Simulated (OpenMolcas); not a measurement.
# AlIF2 (SMILES [F][Al]([F])[I]): CCSD[T]/def2-SV(P) (core potential, electric field -0.002 a.u., field axis z)

What is the energy change on altering one bond length of AlIF2 at CCSD[T]/def2-SV(P) (core potential, electric field -0.002 a.u., field axis z)? 

Program for the calculation: OpenMolcas 26.06.

7 further runs of the same task are left out: 7 set aside as unsound or not needed.

**1. The molecule**

AlIF2: 4 atoms, total charge 0, spin state singlet. As SMILES, `[F][Al]([F])[I]`. The shape is that of a PBE0-D4/def2-TZVP optimisation.

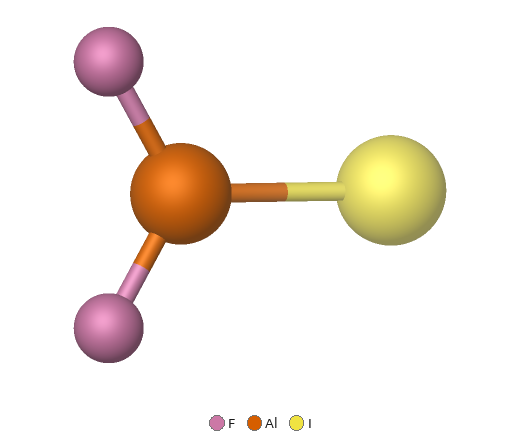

The structure, seen from a chosen angle (fluorine pink, aluminium orange, iodine yellow).

**2. A single-point energy at CCSD[T]/def2-SV(P) (core potential, electric field -0.002 a.u., field axis z)**

The input, test.inp:

```
&GATEWAY
 BasLib = $CurrDir
 BasisSet
 F.def2-SVP....
 F1 1.129300 0.622700 1.165200 angstrom
 F3 0.299600 -1.724600 -0.131700 angstrom
 End of Basis
 BasisSet
 Al.def2-SVP....
 Al2 0.143500 -0.114200 0.091500 angstrom
 End of Basis
 BasisSet
 I.def2-SVP....
 I4 -1.516900 1.155900 -1.145300 angstrom
 End of Basis

&SEWARD

&FFPT
 Dipole
 Z 0.002

&SCF
 PrOrbitals = 1 1

&RASSCF
 FileOrb = $Project.ScfOrb
 Spin = 1
 Nactel = 0 0 0
 Inactive = 28
 Ras2 = 0
 OutOrbitals = Canonical
 OrbListing = Few

&MOTRA
 JobIph
 Frozen = 11

&CCSDT
 CCT
 Triples = 1
 Iterations = 50
 Extrapolation = 5 4
```

The basis set def2-SV(P) is read from a file made from the Basis Set Exchange's data (not shown).

Started as:

```
$ export MOLCAS_MEM=1860
$ pymolcas test.inp > test.log
```

Output:

```text
--- Start Module: gateway ---
[...]
--- Stop Module: gateway /rc=_RC_ALL_IS_WELL_ ---
[...]
      Basis functions           72
[...]
       Convergence after  10 Iterations
[...]
::    Total SCF energy                               -737.4253681588
[...]
      Total spin, S                                     0.0000000000
[...]
      Number of active orbitals                  0
[...]
      Spin quantum number                      0.0
[...]
      Active orbitals                            0
[...]
      Number of CSFs                             1
[...]
      Number of root(s) required                 1
[...]
      Convergence after  4 iterations
[...]
      Natural orbitals and occupation numbers for root  1
      ************************************************************************************************************************
      *                                                    Final results                                                     *
      ************************************************************************************************************************
[...]
::    RASSCF root number  1 Total energy:   -737.42536816
[...]
      Total electronic charge=   56.000000
      Total            charge=   -0.000000
[...]
      Dipole Moment (debye):
      Origin of the operator (angstrom)=   -0.8416    0.6393   -0.6423
                   X= -6.0333E-01               Y=  4.5644E-01               Z= -5.9260E-01           Total=  9.6100E-01
      Quadrupole Moment (debye*angstrom):
[...]
--- Start Module: motra ---
[...]
      *** WARNING: Default frozen orbitals is overwritten by user input.
      *** Default values:   4
[...]
--- Stop Module: motra /rc=_RC_ALL_IS_WELL_ ---
--- Start Module: ccsdt ---
[...]
      Convergence after                    13  Iterations
      Total energy (diff) :    -737.98053260      -0.00000002
[...]
       CCSD     =      -737.9805326027863
[...]
--- Stop Module: ccsdt /rc=_RC_ALL_IS_WELL_ ---
[...]
```

Wall time 34 s (1 thread of Arm Neoverse V2, shared host); peak memory 0.42 GiB.

**3. The distorted shape, same level**

The input, test.input:

```
* AlF2I CCSD[T]
>>> EXPORT MOLCAS_PRINT=2
&GATEWAY
BASLIB
$CurrDir
BASISSET
F.def2-SVP....
F1 1.544416 0.305163 1.474412 angstrom
F3 0.714716 -2.042137 0.177512 angstrom
End of Basis
BASISSET
Al.def2-SVP....
Al2 0.558616 -0.431737 0.400712 angstrom
End of Basis
BASISSET
I.def2-SVP....
I4 -1.516900 1.155900 -1.145300 angstrom
End of Basis
&SEWARD
&FFPT
DIPOLE
Z 0.002
&SCF
PRORBITALS
1 1
&RASSCF
FILEORB
$Project.ScfOrb
SPIN
1
NACTEL
0 0 0
INACTIVE
28
RAS2
0
OUTORBITALS
Canonical
ORBLISTING
Few
&MOTRA
JOBIPH
FROZEN
11
&CCSDT
CCT
TRIPLES
1
ITERATIONS
50
EXTRAPOLATION
5 4
```

The basis set def2-SV(P) is read from a file made from the Basis Set Exchange's data (not shown).

Started as:

```
$ export MOLCAS_MEM=1860
$ pymolcas test.input > test.log
```

Output:

```text
--- Start Module: gateway ---
[...]
--- Stop Module: gateway /rc=_RC_ALL_IS_WELL_ ---
[...]
      Basis functions           72
[...]
       Convergence after  11 Iterations
[...]
::    Total SCF energy                               -737.3787723540
[...]
      Total spin, S                                     0.0000000000
[...]
      Number of active orbitals                  0
[...]
      Spin quantum number                      0.0
[...]
      Active orbitals                            0
[...]
      Number of CSFs                             1
[...]
      Number of root(s) required                 1
[...]
      Convergence after  4 iterations
[...]
      Natural orbitals and occupation numbers for root  1
      ************************************************************************************************************************
      *                                                    Final results                                                     *
      ************************************************************************************************************************
[...]
::    RASSCF root number  1 Total energy:   -737.37877235
[...]
      Total electronic charge=   56.000000
      Total            charge=   -0.000000
[...]
      Dipole Moment (debye):
      Origin of the operator (angstrom)=   -0.7010    0.5318   -0.5376
                   X=  7.1595E-01               Y= -5.5250E-01               Z=  3.8167E-01           Total=  9.8159E-01
      Quadrupole Moment (debye*angstrom):
[...]
--- Start Module: motra ---
[...]
      *** WARNING: Default frozen orbitals is overwritten by user input.
      *** Default values:   4
[...]
--- Stop Module: motra /rc=_RC_ALL_IS_WELL_ ---
--- Start Module: ccsdt ---
[...]
      Convergence after                    11  Iterations
      Total energy (diff) :    -737.93583429       0.00000010
[...]
       CCSD     =      -737.9358342883753
[...]
--- Stop Module: ccsdt /rc=_RC_ALL_IS_WELL_ ---
[...]
```

Run time: 30 s. Hardware: 1 thread of Arm Neoverse V2, shared host; peak memory 0.42 GiB.

**4. Summary of results**

At CCSD[T]/def2-SV(P) (core potential, electric field -0.002 a.u., field axis z), 11 core orbitals frozen:

```
                                                          quantity          value
                                         first shape: total energy  -737.99076 Eh
                   first shape: dipole moment (mean-field density)         0.96 D
                first shape: HOMO–LUMO gap (Hartree–Fock orbitals)       12.40 eV
         first shape: correlation energy (11 core orbitals frozen)     -565.4 mEh
                                     distorted shape: total energy  -737.94685 Eh
               distorted shape: dipole moment (mean-field density)         0.98 D
            distorted shape: HOMO–LUMO gap (Hartree–Fock orbitals)        9.77 eV
     distorted shape: correlation energy (11 core orbitals frozen)     -568.1 mEh
energy change with the Al2–I4 bond stretched from 2.429 to 3.036 Å       1.195 eV
```

**Reading.** With the Al2–I4 bond stretched from 2.429 to 3.036 Å the energy rises by 1.19 eV (115 kJ/mol). The first shape isn't relaxed at this level, so the change isn't measured from a minimum. Mulliken charges (distorted shape) of the mean-field density run from -0.51 on F1 to +1.39 on Al2.
